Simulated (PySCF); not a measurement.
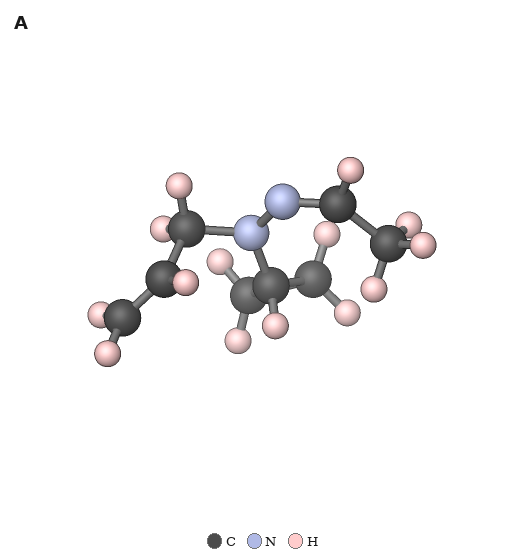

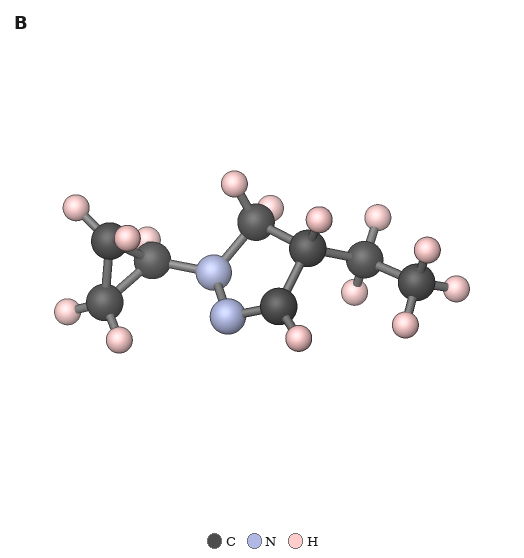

2 stationary structures of one formula. Geometries: GFN2-xTB. Electronic energies: PBE0/pcSseg-1 (PySCF 2.14.0), without zero-point energy. No frequency run is at hand to confirm each as a minimum. Each is one conformer, not always the lowest.

**How are they related?**

They are constitutional isomers of C8H14N2: A `C=CCN(/N=C\C)C1CC1`, B `CC[C@@H]1C=NN(C2CC2)C1`.

**Which is lowest in energy, and by how much?**

B is lowest; A lies 116.7 kJ/mol above it.

Time and hardware: of two timed runs behind this (PBE0/pcSseg-1 NMR shielding; inputs of 24 atoms), the shorter took 2.6 min of wall time and the longer 2.7 min, on one thread (processor not recorded).
